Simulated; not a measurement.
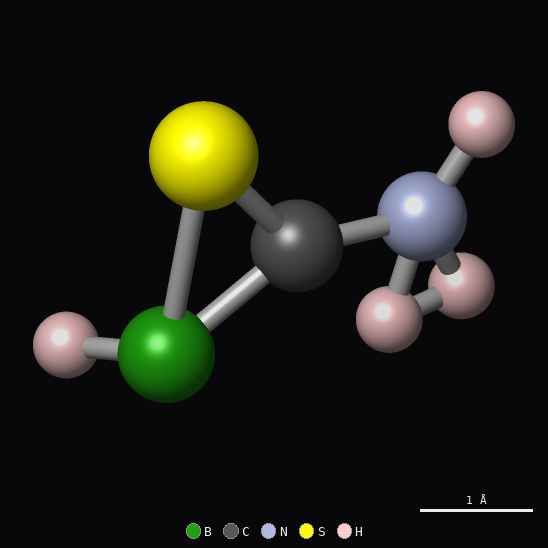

Starting geometry of the run.

The calculation was set up as follows.

```yaml
crystal:
  periodic: [false, false, false]
  atoms:
    - {symbol: B, position_ang: [0.065969, 1.181094, -0.564079]}
    - {symbol: C, position_ang: [-0.074059, -0.269611, -0.092490]}
    - {symbol: N, position_ang: [0.042422, -1.095652, 0.913922]}
    - {symbol: S, position_ang: [-0.534795, -0.497615, -1.669372]}
    - {symbol: H, position_ang: [-0.831910, 1.941757, -0.344934]}
    - {symbol: H, position_ang: [0.404563, -0.193810, 1.223656]}
    - {symbol: H, position_ang: [-0.163270, -2.078731, 0.814955]}
    - {symbol: H, position_ang: [0.343269, -0.759771, 1.813690]}
basis:
  gaussian: {orbitals: def2-SVP}
hamiltonian: {xc: pbe, dispersion: d4}
relax: {f_tol: 0.03, max_steps: 250}
```

It was started with:

```sh
dft run in.yaml --threads 2 --pin off --events-out ev --progress --plain --max-ram 4352MiB
```

Output (its end):

```
921 factors; their error is unknown
mean field -14088.86204949 eV, -517.7561305449 hartree, gradient 2.2e-5 eV, S^2 0.000000; 1 other end points of the search recorded, 0 dependent functions left out
the calculation of the forces begins
reference -14088.86208120 eV, -517.7561317104 hartree; 19, 19 occupied and 61, 61 virtual orbitals, 921 factors
Total energy: -14089.01938494 eV, -517.7619125161 hartree
Atom 0 at     0.136096     0.988968    -0.207956 Å, force     0.006351     0.014352     0.009861 eV/Å
Atom 1 at    -0.151391    -0.485930     0.134486 Å, force     0.000143     0.014506     0.002524 eV/Å
Atom 2 at    -0.297649    -1.369890     1.106537 Å, force     0.001029    -0.000301     0.015824 eV/Å
Atom 3 at    -0.238314    -0.631717    -1.536142 Å, force    -0.002229    -0.014960    -0.015114 eV/Å
Atom 4 at    -0.780556     1.791121    -0.164070 Å, force    -0.001323     0.006445    -0.003287 eV/Å
Atom 5 at     1.293604     1.370376    -0.233771 Å, force     0.001109     0.004742    -0.005553 eV/Å
Atom 6 at    -0.504334    -2.354699     0.913845 Å, force    -0.004920    -0.025134    -0.007623 eV/Å
Atom 7 at    -0.205268    -1.080568     2.082419 Å, force    -0.000161     0.000351     0.003368 eV/Å
Dipole moment:    -0.117209    -0.693100     0.686551 e Å
```

Time and hardware: the calculation behind this (8 atoms in its input) needed 23 s of wall time on 2 threads of Arm Neoverse V2. The host was shared, and the program was a development build.
